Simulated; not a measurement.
# HF/STO-3G run of BF3 (SMILES FB(F)F)

What is the electronic atomisation energy of BF3 at HF/STO-3G? 

The results are computed with an electronic-structure code.

## Step 1: The structure to begin with

BF3: 4 atoms, total charge 0, spin state singlet. SMILES: `FB(F)F`. Geometry: relaxed at GFN2-xTB.

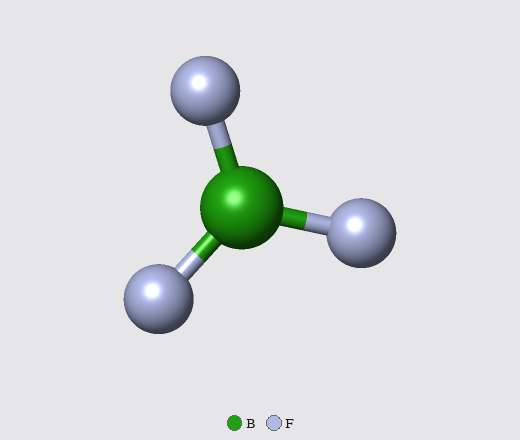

Viewed from a chosen angle; boron green, fluorine light blue.

## Step 2: The energy at HF/STO-3G

molecule.yaml reads:

```yaml
crystal:
  periodic: [false, false, false]
  atoms:
    - symbol: B
      position_ang: [0.000110, 0.000040, -0.000210]
    - symbol: F
      position_ang: [1.300290, -0.027650, 0.013460]
    - symbol: F
      position_ang: [-0.626240, 1.139760, -0.017260]
    - symbol: F
      position_ang: [-0.674160, -1.112140, 0.004010]
basis:
  gaussian:
    orbitals: STO-3G
hamiltonian:
  xc: hf
accuracy: high
```

Launch:

```bash
dft run molecule.yaml --threads 1 --pin off --max-ram 2610MiB --events-out events.jsonl --progress --plain --runs-dir runs
```

Standard output:

```text
Warning: RAYON_NUM_THREADS=1 ignored (pool sized by the plan → 1); use --threads N
Functional definition: HF
  name "HF"
  exchange = exact_x
  correlation = 0
366 factors; integrals over basis functions are off by at most 3.2e-8 eV
mean field evaluation 1: about -8668.3826 eV, gradient 2.9e1 eV
mean field evaluation 2: about -8668.4527 eV, gradient 2.9e1 eV
mean field evaluation 4: about -8671.2259 eV, gradient 8.4e-1 eV
mean field evaluation 8: about -8671.2262 eV, gradient 4.7e-6 eV
mean field -8671.22618018 eV, -318.6616845535 hartree, gradient 7.9e-9 eV, S^2 0.000000; 0 other end points of the search recorded, 0 dependent functions left out
reference -8671.22618018 eV, -318.6616845535 hartree; 16, 16 occupied and 4, 4 virtual orbitals, 366 factors
Total energy: -8671.22618018 eV, -318.6616845535 hartree
```

It took 0.12 s on 1 thread of Arm Neoverse V1, shared host.

## Step 3: The B atom, same level

run.yaml reads:

```yaml
crystal:
  periodic: [false, false, false]
  atoms:
    - {symbol: B, position_ang: [0.000000, 0.000000, 0.000000]}
basis:
  gaussian:
    orbitals: STO-3G
accuracy: high
hamiltonian:
  xc: hf
magnetization:
  spin_polarized: true
  initial_magnetization: 1
```

Run the same way, it converges to -24.14899 Eh (log not shown).

## Step 4: The F atom, same level

run.yaml reads:

```yaml
crystal:
  periodic: [false, false, false]
  atoms:
    - {symbol: F, position_ang: [0.000000, 0.000000, 0.000000]}
basis:
  gaussian:
    orbitals: STO-3G
magnetization:
  spin_polarized: true
  initial_magnetization: 1
hamiltonian:
  xc: hf
accuracy: high
```

Launch:

```bash
dft run run.yaml --threads 1 --pin off --max-ram 2610MiB --events-out events.jsonl --progress --plain --runs-dir runs
```

Standard output:

```text
Warning: RAYON_NUM_THREADS=1 ignored (pool sized by the plan → 1); use --threads N
Functional definition: HF
  name "HF"
  exchange = exact_x
  correlation = 0
15 factors; integrals over basis functions are off by at most 1.2e-9 eV
mean field evaluation 1: about -2666.3486 eV, gradient 1.5e-14 eV
mean field evaluation 2: about -2666.3486 eV, gradient 0.0e0 eV
mean field -2666.34863534 eV, -97.9865050328 hartree, gradient 0.0e0 eV, S^2 0.750000; 2 other end points of the search recorded, 0 dependent functions left out
reference -2666.34863534 eV, -97.9865050328 hartree; 5, 4 occupied and 0, 1 virtual orbitals, 15 factors
Total energy: -2666.34863534 eV, -97.9865050328 hartree
```

Run time: 0.1 s. Hardware: 1 thread of Arm Neoverse V1, shared host.

## Step 5: Summary of results

At HF/STO-3G:

| quantity | value |
| --- | --- |
| molecule: total energy | -318.66168 Eh |
| B atom: total energy | -24.14899 Eh |
| B atom: ⟨S²⟩ | 0.750 |
| F atom: total energy | -97.98651 Eh |
| F atom: ⟨S²⟩ | 0.750 |
| electronic atomisation energy | 15.053 eV |

Taking the molecule apart into free atoms costs 15.05 eV (347 kcal/mol), before zero-point energy and without spin-orbit coupling. Hartree–Fock lacks the correlation of the bonding pairs, which as a rule makes this value much too low; in minimal bases other errors can mask that. In a minimal basis such a difference can be off by several eV, whatever the method.
